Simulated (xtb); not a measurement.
Geometry relaxation, with input and output: BCl3 (part 1 of 2)

System: BCl3.
Method: GFN2-xTB (xtb 6.7.1 later snapshot).

The geometry comes from this level: GFN2-xTB.

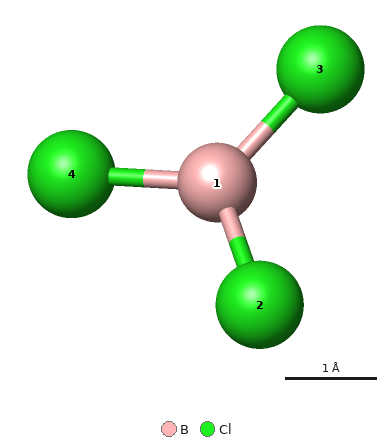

The starting structure (ball-and-stick view, seen at a tilt; atoms are numbered from 1 in the order of the input). Bond lengths as drawn: B–Cl 1.72 Å.

The input (input.xyz):
```
4
start
B      0.00053     0.00040     0.00403
Cl     1.72216    -0.02750     0.01187
Cl    -0.83725     1.50561    -0.01854
Cl    -0.88544    -1.47851     0.00264
```

File .CHRG:
```
0
```

File .UHF:
```
0
```

Launched with:
```bash
xtb --ohess --gfn2 -- input.xyz > run.log
```

Log:
```
* xtb version 6.7.1
   ID    Z sym.   atoms
    1    5 B      1
    2   17 Cl     2-4

           -------------------------------------------------
          |                Calculation Setup                |
           -------------------------------------------------

          program call               : xtb --ohess --gfn2 -- input.xyz
          coordinate file            : input.xyz
          omp threads                :                     1

           -------------------------------------------------
          |                 G F N 2 - x T B                 |
           -------------------------------------------------

      * Hamiltonian:
        H0-scaling (s, p, d)           1.850000    2.230000    2.230000
        zeta-weighting                 0.500000
      * Dispersion:
        s8                             2.700000
        a1                             0.520000
        a2                             5.000000
        s9                             5.000000
      * Repulsion:
        kExp                           1.500000    1.000000
        rExp                           1.000000
      * Coulomb:
        alpha                          2.000000
        third order                    shell-resolved
        anisotropic                    true
        a3                             3.000000
        a5                             4.000000
        cn-shift                       1.200000
        cn-exp                         4.000000
        max-rad                        5.000000

          ...................................................
          :                      SETUP                      :
          :.................................................:
          :  # basis functions                  34          :
          :  # atomic orbitals                  31          :
          :  # shells                           11          :
          :  # electrons                        24          :
          :  max. iterations                   250          :
          :  Hamiltonian                  GFN2-xTB          :
          :  restarted?                      false          :
          :  GBSA solvation                  false          :
          :  PC potential                    false          :
          :  electronic temp.          300.0000000     K    :
          :  accuracy                    1.0000000          :
          :  -> integral cutoff          0.2500000E+02      :
          :  -> integral neglect         0.1000000E-07      :
          :  -> SCF convergence          0.1000000E-05 Eh   :
          :  -> wf. convergence          0.1000000E-03 e    :
          :  Broyden damping             0.4000000          :
          :  net charge                          0          :
          :  unpaired electrons                  0          :
          ...................................................

 iter      E             dE          RMSdq      gap      omega  full diag
   1    -14.7661138 -0.147661E+02  0.924E+00    6.42       0.0  T
   2    -14.9001647 -0.134051E+00  0.791E+00    3.28       1.0  T
   3    -14.9786204 -0.784557E-01  0.367E+00    4.58       1.0  T
   4    -14.9795965 -0.976078E-03  0.147E+00    4.20       1.0  T
   5    -14.9885905 -0.899401E-02  0.544E-01    4.56       1.0  T
   6    -14.9888221 -0.231629E-03  0.200E-01    4.53       1.0  T
   7    -14.9888187  0.335176E-05  0.223E-01    4.51       1.0  T
   8    -14.9888296 -0.108285E-04  0.545E-02    4.50       1.0  T
   9    -14.9888395 -0.990324E-05  0.949E-03    4.51       5.3  T
  10    -14.9888397 -0.237916E-06  0.513E-03    4.51       9.7  T
  11    -14.9888397 -0.364497E-07  0.209E-03    4.51      24.0  T
  12    -14.9888398 -0.124655E-07  0.936E-04    4.51      53.4  T
  13    -14.9888398 -0.663434E-10  0.698E-04    4.51      71.6  T

   *** convergence criteria satisfied after 13 iterations ***

         #    Occupation            Energy/Eh            Energy/eV
      -------------------------------------------------------------
         1        2.0000           -1.0849310             -29.5225
       ...           ...                  ...                  ...
         6        2.0000           -0.5312788             -14.4568
         7        2.0000           -0.5189636             -14.1217
         8        2.0000           -0.4662635             -12.6877
         9        2.0000           -0.4661354             -12.6842
        10        2.0000           -0.4613918             -12.5551
        11        2.0000           -0.4613508             -12.5540
        12        2.0000           -0.4557537             -12.4017 (HOMO)
        13                         -0.2900613              -7.8930 (LUMO)
        14                         -0.1172334              -3.1901
        15                         -0.0758952              -2.0652
        16                         -0.0757528              -2.0613
        17                         -0.0182302              -0.4961
       ...                                ...                  ...
        31                          0.3458224               9.4103
      -------------------------------------------------------------
                  HL-Gap            0.1656924 Eh            4.5087 eV
             Fermi-level           -0.3729075 Eh          -10.1473 eV

 SCC (total)                   0 d,  0 h,  0 min,  0.004 sec
 SCC setup                      ...        0 min,  0.000 sec (  1.357%)
 Dispersion                     ...        0 min,  0.000 sec (  0.457%)
 classical contributions        ...        0 min,  0.000 sec (  0.104%)
 integral evaluation            ...        0 min,  0.001 sec ( 14.932%)
 iterations                     ...        0 min,  0.002 sec ( 61.308%)
 molecular gradient             ...        0 min,  0.001 sec ( 20.439%)
 printout                       ...        0 min,  0.000 sec (  1.151%)

         :::::::::::::::::::::::::::::::::::::::::::::::::::::
         ::                     SUMMARY                     ::
         :::::::::::::::::::::::::::::::::::::::::::::::::::::
         :: total energy             -14.968647338826 Eh    ::
         :: gradient norm              0.000889413365 Eh/a0 ::
         :: HOMO-LUMO gap              4.508719780077 eV    ::
         ::.................................................::
         :: SCC energy               -14.988839398421 Eh    ::
         :: -> isotropic ES            0.045808803991 Eh    ::
         :: -> anisotropic ES          0.000304982226 Eh    ::
         :: -> anisotropic XC         -0.001187005914 Eh    ::
         :: -> dispersion             -0.003229813614 Eh    ::
         :: repulsion energy           0.020192059595 Eh    ::
         :: add. restraining           0.000000000000 Eh    ::
         :: total charge              -0.000000000000 e     ::
         :::::::::::::::::::::::::::::::::::::::::::::::::::::

      -----------------------------------------------------------
     |                   =====================                   |
     |                        A N C O P T                        |
     |                   =====================                   |
     |               Approximate Normal Coordinate               |
     |                Rational Function Optimizer                |
      -----------------------------------------------------------

          ...................................................
          :                      SETUP                      :
          :.................................................:
          :   optimization level            normal          :
          :   max. optcycles                   200          :
          :   ANC micro-cycles                  20          :
          :   degrees of freedom                 6          :
          :.................................................:
          :   RF solver                   davidson          :
          :   write xtbopt.log                true          :
          :   linear?                        false          :
          :   energy convergence         0.5000000E-05 Eh   :
          :   grad. convergence          0.1000000E-02 Eh/α :
          :   maximum RF displ.          1.0000000          :
          :   Hlow (freq-cutoff)         0.1000000E-01      :
          :   Hmax (freq-cutoff)         5.0000000          :
          :   S6 in model hess.         20.0000000          :
          ...................................................

generating ANC from exact Hessian ...
Using Lindh-Hessian (1995)
 Shifting diagonal of input Hessian by    9.9312495613352817E-003
 Lowest  eigenvalues of input Hessian
    0.000000    0.000000    0.000000    0.000000    0.000000    0.000000
    0.010000    0.103015    0.103561    0.525588    1.376539    1.382138
 Highest eigenvalues
    0.010000    0.103015    0.103561    0.525588    1.376539    1.382138

........................................................................
.............................. CYCLE    1 ..............................
........................................................................

 iter      E             dE          RMSdq      gap      omega  full diag
   1    -14.9888398 -0.149888E+02  0.208E-04    4.51       0.0  T
   2    -14.9888398 -0.721645E-10  0.132E-04    4.51     379.9  T
   3    -14.9888398 -0.858194E-10  0.367E-05    4.51    1362.4  T
     SCC iter.                  ...        0 min,  0.001 sec
     gradient                   ...        0 min,  0.001 sec
 * total energy  :   -14.9686473 Eh     change       -0.1891783E-08 Eh
   gradient norm :     0.0008901 Eh/α   predicted     0.0000000E+00 (-100.00%)
   displ. norm   :     0.0894177 α      lambda       -0.3618325E-04
   maximum displ.:     0.0894061 α      in ANC's #1, #4, #3, ...

   *** GEOMETRY OPTIMIZATION CONVERGED AFTER 1 ITERATIONS ***

------------------------------------------------------------------------
 total energy gain   :        -0.0000000 Eh       -0.0000 kcal/mol
 total RMSD          :         0.0000000 a0        0.0000 Å
 total power (kW/mol):        -0.0000050 (step)   -0.0023 (real)
------------------------------------------------------------------------

 ANCopt (total)                0 d,  0 h,  0 min,  0.002 sec
 optimizer setup                ...        0 min,  0.000 sec (  2.407%)
 model hessian                  ...        0 min,  0.000 sec (  1.348%)
 ANC generation                 ...        0 min,  0.000 sec (  1.462%)
 coordinate transformation      ...        0 min,  0.000 sec (  0.396%)
 single point calculation       ...        0 min,  0.002 sec ( 86.973%)
 optimization log               ...        0 min,  0.000 sec (  2.065%)
 hessian update                 ...        0 min,  0.000 sec (  0.037%)
 rational function              ...        0 min,  0.000 sec (  3.470%)

================
 final structure:
================
4
 xtb: 6.7.1
B            0.00053000000000        0.00040000000000        0.00403000000000
Cl           1.72216000000000       -0.02750000000000        0.01187000000000
Cl          -0.83725000000000        1.50561000000000       -0.01854000000000
Cl          -0.88544000000000       -1.47851000000000        0.00264000000000

 Bond Distances (Angstroems)
 ---------------------------
B1-Cl2=1.7219        B1-Cl3=1.7228        B1-Cl4=1.7240        Cl2-B1=1.7219        Cl3-B1=1.7228        Cl4-B1=1.7240
 Cl B  Rav=1.7229 sigma=0.0009  Rmin=1.7219  Rmax=1.7240     3

 selected bond angles (degree)
 --------------------
Cl3-B1-Cl2=120.03              Cl4-B1-Cl2=120.00              Cl4-B1-Cl3=119.97

 selected dihedral angles (degree)
 ---------------------------------

           -------------------------------------------------
          |                Final Singlepoint                |
           -------------------------------------------------

          ...................................................
          :                      SETUP                      :
          :.................................................:
          :  # basis functions                  34          :
          :  # atomic orbitals                  31          :
          :  # shells                           11          :
          :  # electrons                        24          :
          :  max. iterations                   250          :
          :  Hamiltonian                  GFN2-xTB          :
          :  restarted?                      false          :
          :  GBSA solvation                  false          :
          :  PC potential                    false          :
          :  electronic temp.          300.0000000     K    :
          :  accuracy                    1.0000000          :
          :  -> integral cutoff          0.2500000E+02      :
          :  -> integral neglect         0.1000000E-07      :
          :  -> SCF convergence          0.1000000E-05 Eh   :
          :  -> wf. convergence          0.1000000E-03 e    :
          :  Broyden damping             0.4000000          :
          :  net charge                          0          :
          :  unpaired electrons                  0          :
          ...................................................

 iter      E             dE          RMSdq      gap      omega  full diag
   1    -14.9888398 -0.149888E+02  0.691E-06    4.51       0.0  T
   2    -14.9888398 -0.284217E-13  0.418E-06    4.51   11966.2  T
   3    -14.9888398  0.355271E-14  0.360E-06    4.51   13901.9  T

   *** convergence criteria satisfied after 3 iterations ***
```

The xtb run behind this (4 atoms in its input) took 0.08 s of wall time on one thread of Arm Neoverse V2. The host was shared, so the time is rough.
